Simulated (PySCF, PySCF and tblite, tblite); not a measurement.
# C4H5N: telling isomers apart by computed NMR, part 3 of 3

PySCF and tblite. Atoms count from 0. Earlier steps stand in the parts before.

## (19) The ensemble, isomer D: properties at PBE0/pcSseg-1 in chloroform

Job settings and geometry (Å):

```
{"job": {"study": "conf", "smiles": "C#C[C@@H]1CN1", "search": {"seed": 9189, "n_embed": 45, "ff_keep": 10, "window": 2.5, "nmax": 6, "temps": [250, 298.15, 350], "t_ref": 298.15, "order": 0.001}, "level": {"nmr": {"xc": "PBE0", "basis": "pcSseg-1", "solvent": "chloroform"}, "sp": {"xc": "PBE0", "basis": "def2-TZVP", "solvent": "chloroform"}}, "kind": "conf"}, "charge": 0, "multiplicity": 1}
C      2.282581    -0.119249    -0.280523
C      1.105631    -0.344041    -0.299812
C     -0.305472    -0.574793    -0.242872
C     -1.230935     0.584172    -0.129252
N     -1.041094    -0.313880     0.982277
H      3.316455     0.056271    -0.296689
H     -0.644143    -1.453063    -0.784004
H     -2.200234     0.520620    -0.605567
H     -0.807520     1.582107    -0.094788
H     -0.466387     0.066509     1.728702
```

The program printed:

```text
conformer  sym    E(xTB)   E(DFT)   G(298.15 K)  weight  dipole/D
    1     C1      0.000    0.000    0.000   0.7661    1.422
    2     C1      1.574    0.775    0.703   0.2339    2.354

mean shielding (ppm) by class
class atoms           250 K   298.15 K      350 K
  0 C  0            113.251      113.3    113.342
  1 C  1               95.2     95.209     95.217
  2 C  2            169.177    169.204    169.227
  3 C  3            157.109    157.149    157.184
  4 N  4            229.958    230.275    230.548
  5 H  5             30.035      30.04     30.045
  6 H  6               29.4     29.382     29.366
  7 H  7             29.771     29.754      29.74
  8 H  8             29.634     29.654     29.671
  9 H  9               31.2     31.189      31.18
```

Run time: 44 s. Hardware: 1 thread of Arm Neoverse N1, shared host. This counts the runs that the step sums up.

The search (ETKDG and KDG, MMFF94s, GFN2-xTB) embedded 45 structures, kept 2 distinct ones after the force field and 2 after xTB; 2 were carried on (window 2.5 kcal/mol at the search's own energies). Energies: PBE0/def2-TZVP in chloroform with D3(BJ).

The conformers at 298 K:

```tsv
no.	group	mirror pair	ΔE xTB	ΔE DFT	ΔG	weight (%)	μ (D)	A, B, C (GHz)
1	C1	no	0.00	0.00	0.00	76.6	1.42	17.09, 3.47, 3.33
2	C1	no	1.57	0.78	0.70	23.4	2.35	17.70, 3.43, 3.27
```

Energies in kcal/mol. ΔG holds xTB vibrations and rotation, symmetry numbers and mirror pairs.

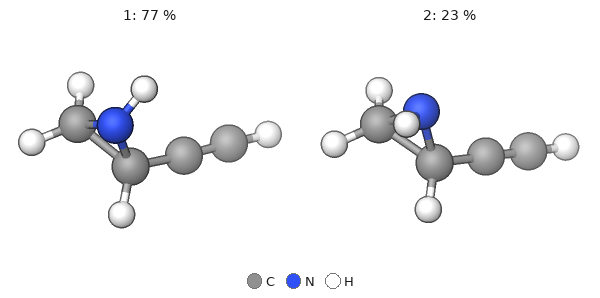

The conformers with their weights.

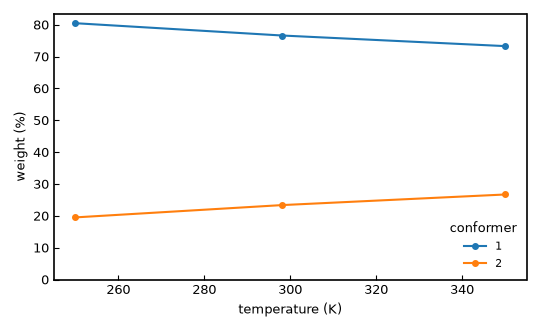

Weights against temperature.

How the weights hang on the way they are made:

```tsv
scheme	1	2	mean μ (D)
DFT free energy	77	23	1.64
DFT energy, symmetry counted	79	21	1.62
DFT energy alone	79	21	1.62
xTB energy, symmetry counted	93	7	1.48
xTB free energy	93	7	1.49
lowest conformer only	100	0	1.42
equal weights	50	50	1.89
```

Shifts against references run at the same level (1H TMS 31.70, 13C TMS 187.6, 15N NH3 269.8 ppm of shielding), by class of atoms, at 298 K:

```tsv
atoms	environment	no. 1	no. 2	average
C1	alkyne carbon	92.4	92.2	92.4
C0	terminal alkyne carbon	74.6	73.3	74.3
C3	aziridine ring carbon	30.7	29.6	30.4
C2	aziridine ring carbon	18.5	17.9	18.4
H6	hydrogen on an aziridine ring carbon	2.21	2.68	2.32
H8	hydrogen on an aziridine ring carbon	2.17	1.64	2.04
H7	hydrogen on an aziridine ring carbon	1.84	2.28	1.94
H5	hydrogen on a terminal alkyne carbon	1.69	1.56	1.66
H9	hydrogen on an amine nitrogen	0.44	0.72	0.51
N4	amine nitrogen	41.5	33.3	39.6
```

Effective distances for nuclear Overhauser effects, ⟨r⁻⁶⟩^(−1/6) over all pairs of two classes (Å): H7···H8 1.82; H8···H9 2.47; H6···H7 2.52; H6···H9 2.73; H7···H9 2.74; H6···H8 3.12.

## (20) Shieldings, isomer D, conformer 1: BP86/pcSseg-1 in dimethylsulfoxide

Job settings and geometry (Å):

```
{"job": {"xc": "BP86", "basis": "pcSseg-1", "solvent": "dimethylsulfoxide", "kind": "nmr", "pop": false}, "charge": 0, "multiplicity": 1}
C      2.282581    -0.119249    -0.280523
C      1.105631    -0.344041    -0.299812
C     -0.305472    -0.574793    -0.242872
C     -1.230935     0.584172    -0.129252
N     -1.041094    -0.313880     0.982277
H      3.316455     0.056271    -0.296689
H     -0.644143    -1.453063    -0.784004
H     -2.200234     0.520620    -0.605567
H     -0.807520     1.582107    -0.094788
H     -0.466387     0.066509     1.728702
```

The program printed:

```text
coarse grid: 8512 points
cycle   1  E = -209.9554880973  dE =  6.545e-01  |g| = 4.609e-01  |ddm| = 3.069e+00
cycle   2  E = -209.9331797595  dE =  2.231e-02  |g| = 5.587e-01  |ddm| = 1.039e+00
cycle   3  E = -210.0079406684  dE = -7.476e-02  |g| = 1.165e-01  |ddm| = 5.951e-01
cycle   4  E = -210.0102602064  dE = -2.320e-03  |g| = 5.468e-02  |ddm| = 1.095e-01
cycle   5  E = -210.0109164672  dE = -6.563e-04  |g| = 1.882e-02  |ddm| = 4.651e-02
cycle   6  E = -210.0109994806  dE = -8.301e-05  |g| = 3.998e-03  |ddm| = 1.799e-02
cycle   7  E = -210.0110031839  dE = -3.703e-06  |g| = 7.388e-04  |ddm| = 3.792e-03
final grid: 82688 points
cycle   8  E = -210.0511523687  dE = -3.831e-05  |g| = 4.422e-03  |ddm| = 4.571e-02
cycle   9  E = -210.0511461519  dE =  6.217e-06  |g| = 6.808e-03  |ddm| = 9.419e-03
cycle  10  E = -210.0511569819  dE = -1.083e-05  |g| = 8.180e-04  |ddm| = 5.866e-03
cycle  11  E = -210.0511571596  dE = -1.777e-07  |g| = 3.202e-04  |ddm| = 9.839e-04
cycle  12  E = -210.0511571775  dE = -1.785e-08  |g| = 1.533e-04  |ddm| = 3.157e-04
cycle  13  E = -210.0511571829  dE = -5.391e-09  |g| = 4.863e-05  |ddm| = 1.318e-04
cycle  14  E = -210.0511571834  dE = -5.284e-10  |g| = 1.316e-05  |ddm| = 4.333e-05
converged SCF energy = -210.0511571834

GIAO shielding tensors (ppm)
atom      isotropic    diamagn.    paramagn.     s11        s22        s33       span
  0 C      111.655     256.132    -144.478     36.907     42.504    255.552    218.645
  1 C       91.435     257.909    -166.475    -10.021     -7.418    291.742    301.763
  2 C      162.415     251.706     -89.291    121.731    154.590    210.923     89.192
  3 C      150.119     251.456    -101.337    115.989    142.596    191.773     75.784
  4 N      219.681     320.809    -101.128    131.665    246.687    280.691    149.027
  5 H       30.007      33.819      -3.812     24.668     24.931     40.423     15.755
  6 H       29.332      27.843       1.489     21.673     27.004     39.320     17.648
  7 H       29.747      28.987       0.760     23.950     26.022     39.270     15.321
  8 H       29.367      30.163      -0.796     24.398     27.423     36.281     11.884
  9 H       31.097      32.210      -1.114     25.287     26.302     41.701     16.415
```

Run time: 8.9 s. Hardware: 1 thread of Arm Neoverse N1, shared host.

In short: HOMO -5.86 eV, LUMO -0.38 eV; dipole 1.54 D.

## (21) Shieldings, isomer D, conformer 2: BP86/pcSseg-1 in dimethylsulfoxide

Job settings and geometry (Å):

```
{"job": {"xc": "BP86", "basis": "pcSseg-1", "solvent": "dimethylsulfoxide", "kind": "nmr", "pop": false}, "charge": 0, "multiplicity": 1}
C      1.991089    -0.632186    -1.232910
C      0.928152    -0.248472    -0.836782
C     -0.335261     0.225441    -0.355810
C     -0.533662     0.484461     1.095392
N     -1.109569    -0.679951     0.473952
H      2.918638    -0.970336    -1.586751
H     -0.857638     0.869094    -1.063265
H     -1.165640     1.314624     1.393657
H      0.284064     0.272448     1.771100
H     -2.111291    -0.630469     0.318889
```

The program printed:

```text
coarse grid: 8512 points
cycle   1  E = -209.9541343921  dE =  6.549e-01  |g| = 4.653e-01  |ddm| = 3.111e+00
cycle   2  E = -209.9297722219  dE =  2.436e-02  |g| = 5.702e-01  |ddm| = 1.006e+00
cycle   3  E = -210.0084337039  dE = -7.866e-02  |g| = 1.042e-01  |ddm| = 5.907e-01
cycle   4  E = -210.0102515996  dE = -1.818e-03  |g| = 4.631e-02  |ddm| = 9.705e-02
cycle   5  E = -210.0106857150  dE = -4.341e-04  |g| = 1.841e-02  |ddm| = 4.307e-02
cycle   6  E = -210.0107653153  dE = -7.960e-05  |g| = 4.246e-03  |ddm| = 1.629e-02
cycle   7  E = -210.0107695783  dE = -4.263e-06  |g| = 8.309e-04  |ddm| = 3.632e-03
final grid: 82688 points
cycle   8  E = -210.0506267668  dE = -3.358e-05  |g| = 4.950e-03  |ddm| = 5.501e-02
cycle   9  E = -210.0506178766  dE =  8.890e-06  |g| = 7.857e-03  |ddm| = 1.034e-02
cycle  10  E = -210.0506323486  dE = -1.447e-05  |g| = 9.128e-04  |ddm| = 6.529e-03
cycle  11  E = -210.0506325654  dE = -2.168e-07  |g| = 4.118e-04  |ddm| = 1.009e-03
cycle  12  E = -210.0506325711  dE = -5.676e-09  |g| = 1.928e-04  |ddm| = 3.851e-04
cycle  13  E = -210.0506325810  dE = -9.906e-09  |g| = 3.901e-05  |ddm| = 1.542e-04
cycle  14  E = -210.0506325813  dE = -3.146e-10  |g| = 1.138e-05  |ddm| = 3.973e-05
converged SCF energy = -210.0506325813

GIAO shielding tensors (ppm)
atom      isotropic    diamagn.    paramagn.     s11        s22        s33       span
  0 C      113.285     255.786    -142.501     36.714     41.951    261.189    224.474
  1 C       91.663     254.735    -163.072    -11.256     -6.611    292.855    304.111
  2 C      163.067     251.862     -88.796    121.067    154.888    213.245     92.178
  3 C      151.062     250.633     -99.571    117.137    145.344    190.705     73.567
  4 N      228.694     318.241     -89.548    144.950    250.377    290.754    145.804
  5 H       30.169      33.598      -3.429     24.601     24.941     40.966     16.365
  6 H       28.776      28.414       0.362     21.517     26.944     37.867     16.351
  7 H       29.218      29.200       0.018     24.207     25.731     37.715     13.507
  8 H       30.021      29.578       0.443     24.526     27.614     37.923     13.396
  9 H       30.794      30.275       0.519     23.418     24.892     44.071     20.654
```

It took 8.8 s on 1 thread of Arm Neoverse N1, shared host.

In short: HOMO -6.05 eV, LUMO -0.35 eV; dipole 2.54 D.

## (22) Boltzmann average, isomer D: properties at BP86/pcSseg-1 in dimethylsulfoxide

Job settings and geometry (Å):

```
{"job": {"study": "conf", "smiles": "C#C[C@@H]1CN1", "search": {"seed": 9189, "n_embed": 45, "ff_keep": 10, "window": 2.5, "nmax": 6, "temps": [250, 298.15, 350], "t_ref": 298.15, "order": 0.001}, "level": {"nmr": {"xc": "BP86", "basis": "pcSseg-1", "solvent": "dimethylsulfoxide"}, "change": "BP86/pcSseg-1; solvent dimethylsulfoxide"}, "kind": "conf"}, "charge": 0, "multiplicity": 1}
C      2.282581    -0.119249    -0.280523
C      1.105631    -0.344041    -0.299812
C     -0.305472    -0.574793    -0.242872
C     -1.230935     0.584172    -0.129252
N     -1.041094    -0.313880     0.982277
H      3.316455     0.056271    -0.296689
H     -0.644143    -1.453063    -0.784004
H     -2.200234     0.520620    -0.605567
H     -0.807520     1.582107    -0.094788
H     -0.466387     0.066509     1.728702
```

The program printed:

```text
conformer  sym    E(xTB)   E(DFT)   G(298.15 K)  weight  dipole/D
    1     C1      0.000    0.000    0.000   0.6519    1.537
    2     C1      1.574    0.444    0.372   0.3481    2.537

mean shielding (ppm) by class
class atoms           250 K   298.15 K      350 K
  0 C  0            112.178    112.222    112.257
  1 C  1             91.508     91.514     91.519
  2 C  2            162.624    162.642    162.656
  3 C  3            150.422    150.447    150.468
  4 N  4            222.573    222.818    223.014
  5 H  5             30.059     30.064     30.067
  6 H  6             29.154     29.139     29.126
  7 H  7             29.577     29.563     29.552
  8 H  8             29.577     29.595     29.609
  9 H  9             30.999     30.991     30.985
```

Run time: 18 s. Hardware: 1 thread of Arm Neoverse N1, shared host. This counts the runs that the step sums up.

Against the first level, at 298 K (shieldings, ppm; largest changes first):

```tsv
atoms	PBE0/pcSseg-1 in chloroform	BP86/pcSseg-1 in dimethylsulfoxide	change
N4	230.3	222.8	-7.5
C3	157.1	150.4	-6.7
C2	169.2	162.6	-6.6
C1	95.2	91.5	-3.7
C0	113.3	112.2	-1.1
H6	29.38	29.14	-0.24
H9	31.19	30.99	-0.20
H7	29.75	29.56	-0.19
H8	29.65	29.59	-0.06
H5	30.04	30.06	+0.02
```

Weights: from PBE0/def2-TZVP in chloroform energies 1: 77 %, 2: 23 %; from BP86/pcSseg-1 in dimethylsulfoxide energies 1: 65 %, 2: 35 % (with a dispersion term where the level has one and the same thermal terms, so they don't follow from the SCF energies alone). Times: 44 s and 18 s.

## (23) Assigning the signals

Job settings and geometry (Å):

```
{"job": {"study": "set", "relation": "constitutional isomers", "members": [{"smiles": "[C-:1]#[N+:2][CH:3]1[CH2:4][CH2:5]1"}, {"smiles": "[CH3:1]/[CH:2]=[CH:3]\\[C:4]#[N:5]"}, {"smiles": "[N:1]#[C:2][CH:3]1[CH2:4][CH2:5]1"}, {"smiles": "[CH:1]#[C:2][C@@H:3]1[CH2:4][NH:5]1"}], "charge": 0, "search": {"seed": 9189, "n_embed": 45, "ff_keep": 10, "window": 2.5, "nmax": 6, "temps": [250, 298.15, 350], "t_ref": 298.15, "order": 0.001}, "level": {"nmr": {"xc": "PBE0", "basis": "pcSseg-1", "solvent": "chloroform"}, "sp": {"xc": "PBE0", "basis": "def2-TZVP", "solvent": "chloroform"}}, "dp4": {"C": [2.0, 10], "H": [0.12, 10]}, "second_levels": [{"nmr": {"xc": "BP86", "basis": "pcSseg-1", "solvent": "dimethylsulfoxide"}, "wide": true, "change": "BP86/pcSseg-1; solvent dimethylsulfoxide"}], "kind": "set"}, "charge": 0, "multiplicity": 1}
C      2.749051     0.117911    -0.230326
N      1.647855     0.045941     0.141316
C      0.340328    -0.037939     0.566165
C     -0.712581     0.741937    -0.173345
C     -0.659995    -0.747474    -0.305532
H      0.259550    -0.136420     1.643072
H     -0.390765     1.336623    -1.014858
H     -1.505794     1.188477     0.406032
H     -1.416318    -1.343465     0.181414
H     -0.302449    -1.160937    -1.236465
```

The program printed:

```text
isomer  G rel   conformers  SMILES
A    31.000      1   [C-]#[N+]C1CC1
B     0.000      1   C/C=C\C#N
C     7.235      1   N#CC1CC1
D    51.877      2   C#C[C@@H]1CN1

signals of isomer D at the second level: probabilities [0.0, 0.0, 0.0, 1.0]
```

The 4 candidates (constitutional isomers), with energies and dipoles from their ensembles above, at 298 K; shieldings at PBE0/pcSseg-1 in chloroform:

```tsv
isomer	SMILES	conformers	ΔE	ΔG	μ rms (D)
A	[C-]#[N+]C1CC1	1	29.61	31.00	4.89
B	C/C=C\C#N	1	0.00	0.00	5.34
C	N#CC1CC1	1	5.52	7.24	5.29
D	C#C[C@@H]1CN1	2	51.40	51.88	1.69
```

Energies in kcal/mol.

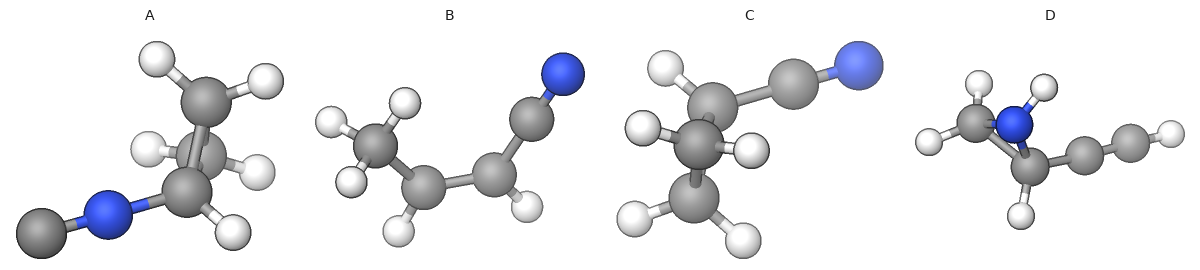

The leading conformer of each candidate.

The signals of isomer D, computed at a second level (BP86/pcSseg-1 in dimethylsulfoxide), stand in for a spectrum. The test takes 4 C values. Each candidate's shieldings are matched to them as sorted lists by a straight-line fit, or by a shift alone where signals are few or close (slope 1; a small slope inflates the errors), and the errors are weighed by Student-t tails (C: width 2.0 ppm).

```tsv
candidate	C slope	C mean error	C largest	P(C)	P(all)
A	1.87	18.2	35.3	0.0	0.0
B	1.67	10.4	20.6	0.0	0.0
C	1.53	17.3	34.5	0.0	0.0
D	1.06	1.1	2.2	100.0	100.0
```

Errors in ppm, probabilities in per cent.

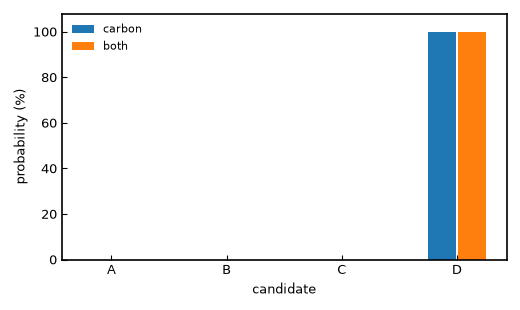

Probabilities for the signals of isomer D.

## (24) What came out

The summary covers parts 1 to 3.

| quantity | value |
| --- | --- |
| conformers, isomer A | 1; the first in weight is no. 1 (Cs), 100 % at 298 K |
| root-mean-square dipole, isomer A | 4.89 D |
| averaged 13C shifts, isomer A (PBE0/pcSseg-1 in chloroform) | 172.5, 20.8, 13.3 ppm |
| averaged 1H shifts, isomer A (PBE0/pcSseg-1 in chloroform) | 2.81, 1.12, 1.07 ppm |
| conformers, isomer B | 1; the first in weight is no. 1 (Cs), 100 % at 298 K |
| root-mean-square dipole, isomer B | 5.34 D |
| averaged 13C shifts, isomer B (PBE0/pcSseg-1 in chloroform) | 168.5, 124.6, 104.1, 23.3 ppm |
| averaged 1H shifts, isomer B (PBE0/pcSseg-1 in chloroform) | 7.27, 5.56, 2.36 ppm |
| conformers, isomer C | 1; the first in weight is no. 1 (Cs), 100 % at 298 K |
| root-mean-square dipole, isomer C | 5.29 D |
| averaged 13C shifts, isomer C (PBE0/pcSseg-1 in chloroform) | 131.8, 11.0, -2.7 ppm |
| averaged 1H shifts, isomer C (PBE0/pcSseg-1 in chloroform) | 1.40, 1.13, 1.07 ppm |
| conformers, isomer D | 2; the first in weight is no. 1 (C1), 77 % at 298 K |
| root-mean-square dipole, isomer D | 1.69 D |
| averaged 13C shifts, isomer D (PBE0/pcSseg-1 in chloroform) | 92.4, 74.3, 30.4, 18.4 ppm |
| averaged 1H shifts, isomer D (PBE0/pcSseg-1 in chloroform) | 2.32, 2.04, 1.94, 1.66, 0.51 ppm |
| lowest in free energy | isomer B |
| signals of D (BP86/pcSseg-1 in dimethylsulfoxide) | best fit D, 100 % |

In words: The search found one conformer for isomer A in the window, so the averages are its own values. The search found one conformer for isomer B in the window, so the averages are its own values. The search found one conformer for isomer C in the window, so the averages are its own values. Conformer 1 leads for isomer D with 77 % at 298 K, and its share goes from 80 % at 250 K to 73 % at 350 K. Among conformers of isomer D over 5 %, H8 differs by 0.52 ppm, while the average moves by 0.04 ppm from 250 to 350 K. Protons on O, N, S or Se exchange and bind to solvent, so their values hold for the lone molecule only. Between PBE0/pcSseg-1 in chloroform and BP86/pcSseg-1 in dimethylsulfoxide, N4 of isomer D changes most, by 7.5 ppm of raw shielding; the energies behind both averages, dispersion terms included where typed, rank the same conformer first. The test names the right isomer, D, with 100 %. The stand-in spectrum is computed, so it shares geometries and errors with the candidates; a measured one would test harder.
